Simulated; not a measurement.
# Transmission: linear Tl chain; one Tl replaced by Sr

The transmission of a linear Tl chain; one Tl replaced by Sr, at zero bias (LDA). The grey steps count the channels that the perfect lead has open at each energy, the most that could pass. Spin–orbit coupling is left out, which changes the bands of Tl strongly. Both spins are treated alike.

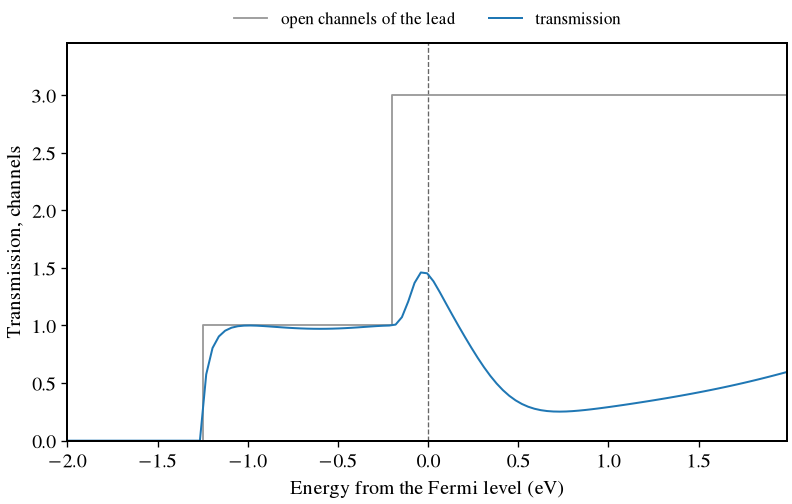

At the Fermi level the lead offers three channels for each spin, of which 1.45 get through. That makes a conductance of 1.45 G₀ (G₀ = 2e²/h) at low temperature; averaged over the energies that count at 300 K it is 1.40 G₀. Within this window the smallest share passes near 0.7 eV: 0.25 of three channels. From −1.1 to −0.2 eV over 95 % of what the lead offers passes. The leads are straight, evenly spaced chains, which a free chain of such atoms needn't be.

Values given without a source come from calculations.

Run time: 58 s on 4 threads of Intel Xeon Platinum 8259CL at 2.50GHz (Skylake/Cascade Lake), shared host (SCF, transmission and DOS, LDA, SrTl11, 12 atoms, k-mesh 1×1×4, cutoff 420 eV).
